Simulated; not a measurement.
## WO: geometry relaxation (part 1 of 3)

System: WO (F-43m, 2 atoms in the cell).
Method: DFT r2SCAN+U, scalar-relativistic, plane waves, PAW, Ueff = 6.2 eV on W d, spin-polarised.

The structure was built on a prototype by a generator; it need not be a known phase. Figures and captions count atoms from 1; the log counts them from 0 in places.

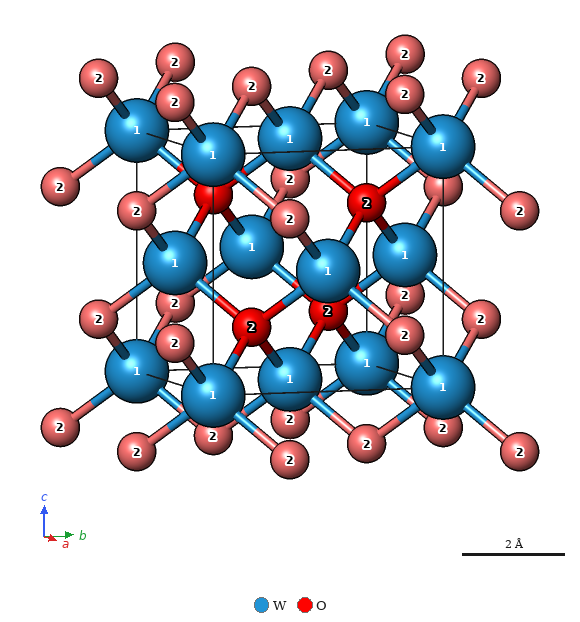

Fig. 1: The input geometry (ball-and-stick view of the cell 4 times as large as that of the calculation, set on its symmetry axes, seen slightly off an axis; neighbours outside the cell are drawn fainter; atoms are numbered from 1 in the order of the input). An atom can appear more than once, as a periodic image. Near neighbours in the periodic cell (some may lie outside the picture): W has 4 O at 2.08 Å; O has 4 W at 2.08 Å.

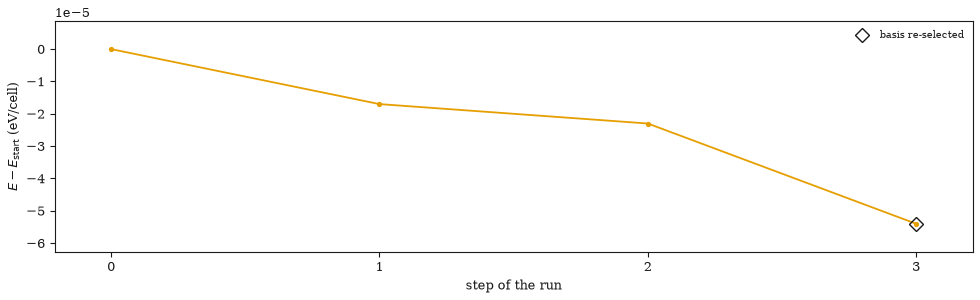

Fig. 2: Progress of the relaxation, step by step (the first geometry is step 0 here and step 1 in the log). Over 2 geometry steps the energy falls by next to nothing (0.0 meV per cell of the calculation). All forces vanish by symmetry, so only the cell relaxes. The pressure goes from 0.38 to 0.00 GPa. No atom moves by more than 0.005 Å relative to the cell. The volume changes by +0.2 %, with a = b = c 4.795 → 4.798 Å (+0.1 %). The space group stays F-43m (No. 216). A last SCF at the same geometry on a re-selected plane-wave basis shifts the energy by next to nothing (0.0 meV per cell of the calculation).

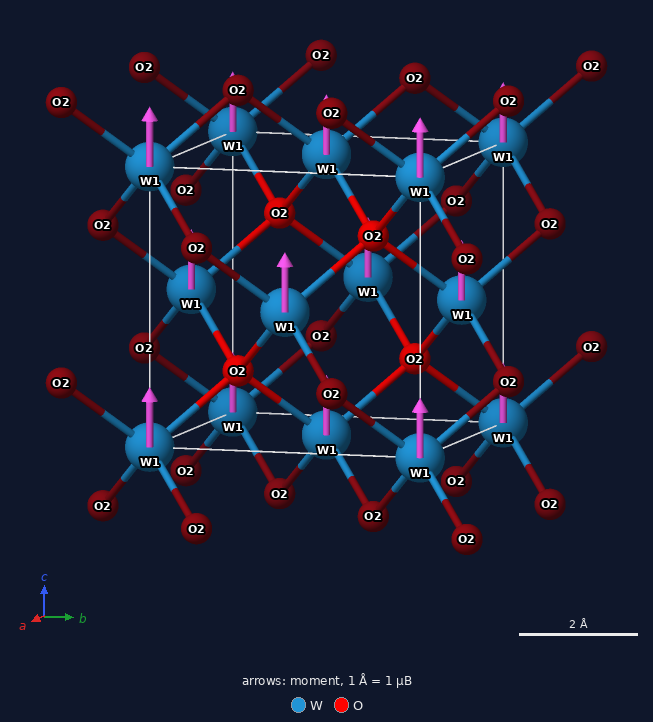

Fig. 3: Magnetic moments of the sites as pink arrows (ball-and-stick view of the cell 4 times as large as that of the calculation, set on its symmetry axes, seen slightly off an axis; neighbours outside the cell are drawn fainter; atoms are numbered from 1 in the order of the input); small moments hardly show. The run is collinear, so the axis drawn is arbitrary. Site moments: W1 (1.03 μB). They are counted near the atoms and needn't add up to the moment of the cell.

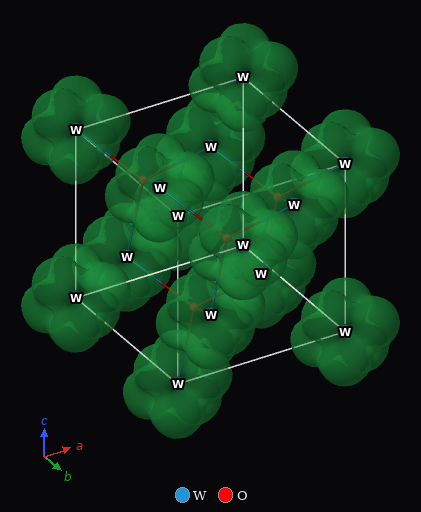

Fig. 4: Isosurface of the magnetisation density (up minus down) at +0.08 e/Å³ (green), seen at an oblique angle. Sticks mark near contacts. The outline is the cell set on symmetry axes. The cell of the calculation (2 atoms) carries 2.0 μB net. In a PAW calculation such maps are meaningful between the atoms, not at the nuclei.

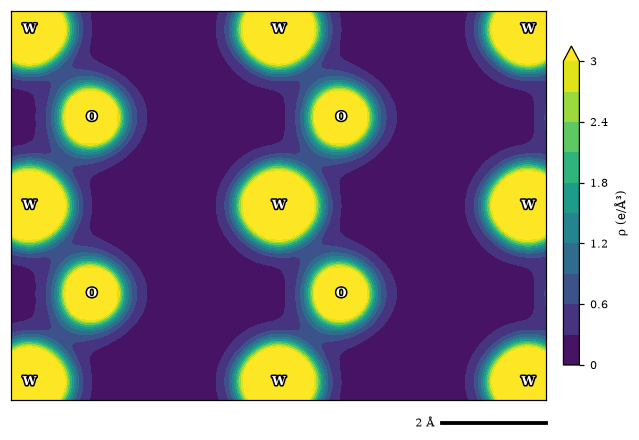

Fig. 5: Valence electron density on the (011) plane of the conventional cell. The section cuts through W and O sites. W–O (2.08 Å): ρ at the midpoint is about 0.7 e/Å³. Away from the nuclei the density in this plane falls to 0.04 e/Å³ at its lowest.

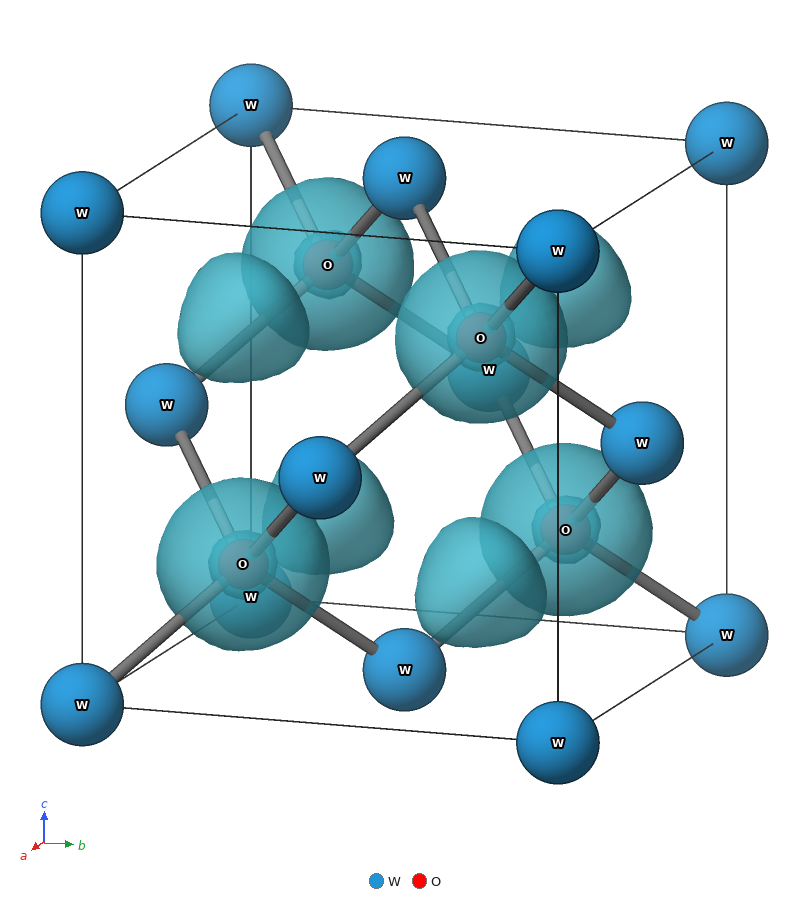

Fig. 6: Isosurface of the electron localisation function at 0.65 (cyan), seen slightly off an axis. Core shells and regions of very low density are left out. Sticks mark near contacts. The outline is the cell set on symmetry axes. Along the contacts the grid gives the following. W–O (2.08 Å): the ELF is about 0.20 at the midpoint.

The input and output of the run follow.

## Input
```yaml
crystal:
  lattice:
    - [0.0, 2.3976755311, 2.3976755311]
    - [2.3976755311, 0.0, 2.3976755311]
    - [2.3976755311, 2.3976755311, 0.0]
  atoms:
    - { symbol: W, position: [0.0, 0.0, 0.0], spin: 1.13 }
    - { symbol: O, position: [0.25, 0.25, 0.25] }
basis:
  ecutwfc: 500
kpoints:
  mp_grid: { grid: [10, 10, 10] }
hamiltonian:
  xc: r2scan
  hubbard: { sites: [{ species: W, l: d, u_eff: 6.2 }] }
scf:
  occupations: { method: gaussian, width: 0.02 }
output:
  forces: true
  stress: true
  eigenvalues: true
  populations: true
  write_density: true
  write_potential: true
  elf: true
  volumetric_format: npy
magnetization:
  spin_polarized: true
relax:
  adjacent_minimum: "off"
  f_tol: 0.01
  max_steps: 80
  cell: { stress_tol: 0.05 }
```

Launched with:
```bash
dft run input.yaml --threads 1 --pin off --max-ram 2560MiB --backend cpu --events-out ev --progress --plain --runs-dir out
```

## Output
```
W: projections on atomic orbitals take those of the free atom [Kr 4d10 4f14] 5s2 5p6 5d4 6s2, of charge +0.00 (hamiltonian.pseudopotentials.projection_atoms); the dataset's partial waves leave at most 6.5e-5 of an orbital's norm unspanned inside its sphere
O: projections on atomic orbitals take those of the free atom [He] 2s2 2p4, of charge +0.00 (hamiltonian.pseudopotentials.projection_atoms); the dataset's partial waves leave at most 1.9e-8 of an orbital's norm unspanned inside its sphere
Engine: dft, x86_64-unknown-linux-gnu
Pseudopotentials: kind: paw
Pseudopotential: W, paw, valence charge 14, recommended cutoff 500 eV (meta_gga), W.paw
Pseudopotential: O, paw, valence charge 6, recommended cutoff 500 eV (meta_gga), O.paw
Functional definition: r2SCAN
  parameter k0 = 0.174
  parameter k1 = 0.065
  parameter a1 = 4.9479
  exchange = r2scan_x(k0 = k0, k1 = k1, a1 = a1)
  correlation = r2scan_c
Crystal: 2 atoms, lattice volume = 27.568 Å³
Basis set: ecut = 500 eV, 725 PW (Γ), exchange–correlation on 100×100×100 points (64 copies of the dense FFT grid, shifted against one another)
Bands: 15, of which v1, the nominal top of the filled ones, is band 10 counted from 1 (9 counted from 0)
Symmetry: 24 space group operations
Space group: F-43m (ITA 216), of the structure as read, at distance tolerance 3.0e-5 Å
Magnetic group: BNS 216.74 (UNI 1576), of the structure as read, at distance tolerance 3.0e-5 Å
k-points: 47 of 1000 (time reversal used)
Non-local potential: W, projectors of the file, l = 0: 3, l = 1: 2, l = 2: 2, l = 3: 1
Non-local potential: O, projectors of the file, l = 0: 2, l = 1: 2, l = 2: 1
PAW form: soft (Blöchl's): semilocal exchange-correlation on the pseudo side does not see the compensation charge
PAW frozen core: W, regenerated for the run's functional (the file was generated under x = pbe(κ = 0.804, μ = 0.2195149727645171), c = pbe(β = 0.06672455060314922))
PAW frozen core: O, regenerated for the run's functional (the file was generated under x = pbe(κ = 0.804, μ = 0.2195149727645171), c = pbe(β = 0.06672455060314922))
PAW one-centre angular grid: W, 590 points (default); XC on 160 Gauss nodes
PAW one-centre angular grid: O, 302 points (default); XC on 160 Gauss nodes
Initial density: superposition of atomic densities (chi_scale 0.1, normalization cell, long waves kept (reshape's long-wave potential 0.00 eV rms))
Starting moments: Σ|m| = 1.13 μB on 1 of 2 sites
Initial wavefunctions: pseudopotential atomic-orbital guess
Functional: x = r2scan, c = r2scan; τ floored in thin density (d = 2e-4 eV/Å³)
iter 1 solved again at ethr=1.97e-3 eV; its pass at ethr=3.10e-3 eV (dr2=3.94e-1 eV) is discarded
```

Cost: the r2SCAN+U cell relaxation behind this (2 atoms in its input) needed 2 min (wall time) on one thread of Intel Xeon at 2.5 GHz (Skylake/Cascade Lake), with a peak memory of 0.49 GiB. The host was shared, so the time is rough. The program was a development build.
